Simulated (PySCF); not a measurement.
# C₄H₁₁Al (AlH2(iBu)): what the fields show

Input

```
{"job": {"kind": "nmr", "xc": "PBE0", "basis": {"default": "pcSseg-1", "Al": "pcSseg-2"}}, "charge": 0, "multiplicity": 1}
Al     0.954005     1.528128     1.259910
H      2.549049     1.521197     1.301071
H      0.213725     2.941969     1.264874
C     -0.066074    -0.163859     1.262409
C     -0.423216    -0.712687    -0.129171
C      0.828647    -1.009087    -0.948587
C     -1.354586     0.233703    -0.878928
H     -0.992646    -0.013217     1.846524
H      0.525893    -0.917041     1.814491
H     -0.963705    -1.669218     0.001726
H      1.398719    -0.084376    -1.158340
H      0.580724    -1.461928    -1.921464
H      1.506917    -1.694621    -0.417711
H     -0.869090     1.208953    -1.068378
H     -2.272213     0.435812    -0.305134
H     -1.650488    -0.177660    -1.856861
```

Command:

```sh
OMP_NUM_THREADS=1 python probes_run.py task.json out
```

Geometry: PBE0-D3(BJ)/def2-SVP.

Level of theory: PBE0/pcSseg-1 Al:pcSseg-2, SCF density, gas phase, non-relativistic in PySCF.

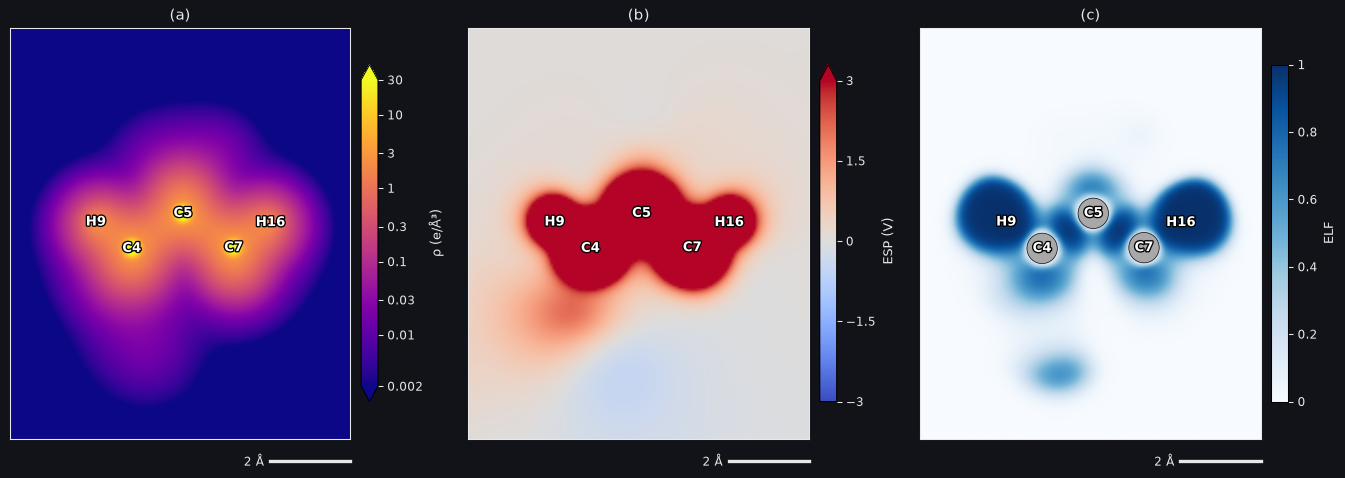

Figure 1. (a) total electron density; (b) electrostatic potential; (c) ELF on the plane of atoms C5, C4 and H9. Grey discs cover the atomic cores in the ELF map.

**Read the bonding off the picture.**

The section cuts through C and H sites.
C–C (1.52 Å): the density is about 1.6 e/Å³ at the midpoint; the ELF peaks at about 0.95 between the atoms (localised, covalent bonding).
C–H (1.11 Å): ρ at the midpoint is about 1.9 e/Å³; the ELF climbs to about 1 towards the hydrogen, as it does in any bond to H: an ordinary covalent bond to hydrogen.
In this plane, outside the dense part of the molecule, the potential is most negative (−0.5 V) near H3, which lies off the plane.

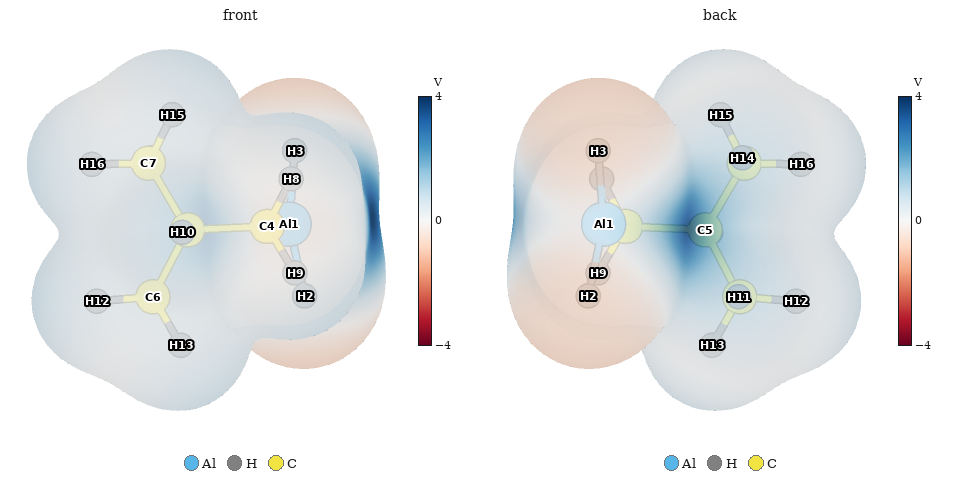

Figure 2. The molecular electrostatic potential painted on the density surface at 0.002 e/bohr³, seen from the front and from behind; red is negative and blue positive.

**Describe the electrostatic potential map.**

The most negative region (about −0.7 V) lies over H2 and H3, the most positive (about +3.6 V) over Al1.

**How polar is the molecule by this calculation?**

Its dipole moment is 1.11 D.

Timing: the PBE0/pcSseg-1 Al:pcSseg-2 NMR shielding run behind this (16 atoms in its input) took 15 s (wall time) on one thread of AMD EPYC 9R45, with a peak memory of 0.93 GiB. The host was shared with other jobs.
